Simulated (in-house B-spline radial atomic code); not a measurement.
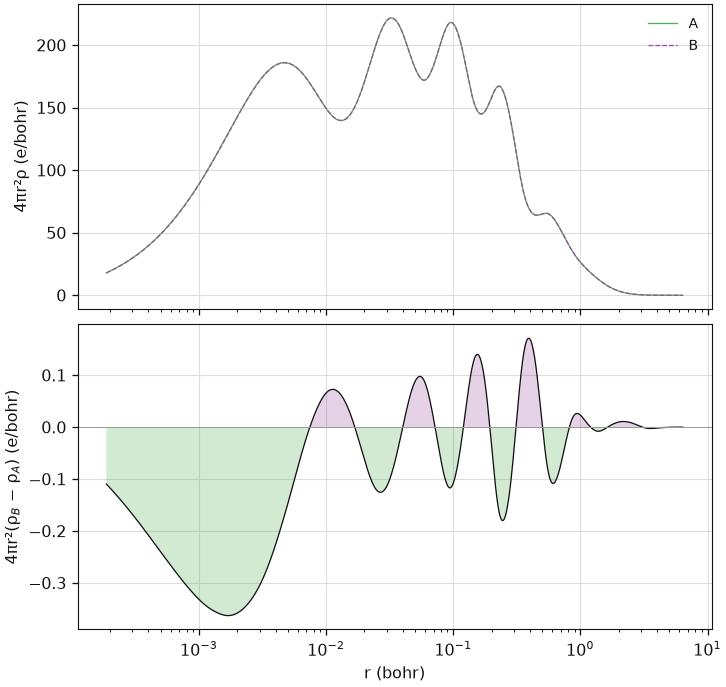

Bh⁴⁺ (Z = 107, 103 electrons) in [Rn] 5f14 6d3 (high spin) was computed by two methods: LDA (VWN5); PBE. Both runs are scalar-relativistic, spin-polarised and spherical. Computed with an in-house B-spline radial code.

The plot shows both radial densities and the radial density of run B less that of run A; on the logarithmic r axis, areas aren't charges.

A is PBE and B is LDA (VWN5).

Where does the charge move between the methods?

B holds 0.046 electrons more than A where the difference is positive (most at r = 0.39 bohr) and as many fewer where it is negative (most at r = 0.0017 bohr), out of 103 electrons.

Time and hardware: of two timed runs behind this, the shorter took 0.21 s of wall time and the longer 0.22 s, on one thread (processor not recorded).
